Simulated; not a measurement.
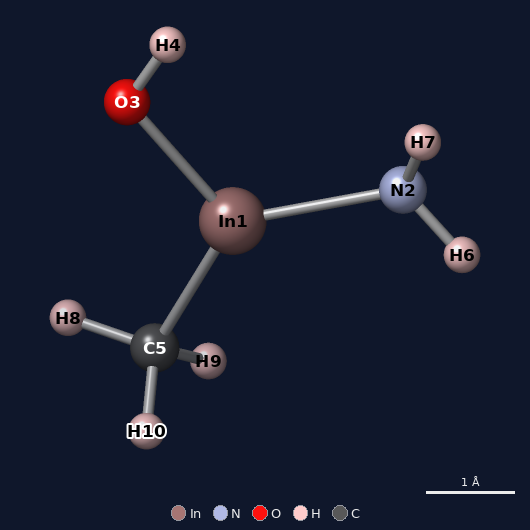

Orthographic view with a scale bar. Computed geometry: PBE0-D4/def2-TZVP optimisation.

Reconstruct the coordinates (Å) as seen: x to the right, y up, z towards the viewer, origin at the mean of the atomic positions.

```xyz
10
CH6InNO
In  -0.08   0.23   0.16
N    1.87   0.59   0.58
O   -1.28   1.59   0.99
H   -0.82   2.24   1.52
C   -0.97  -1.22  -1.12
H    2.54  -0.16   0.48
H    2.10   1.13   1.40
H   -1.96  -0.87  -1.41
H   -0.35  -1.37  -2.01
H   -1.06  -2.17  -0.59
```

Timing: a run of the PBE0-D4/def2-TZVP calculation behind this (10 atoms in its input) took 50 s of wall time on 4 threads of Arm Neoverse V1. The host was shared, and the program was a development build.
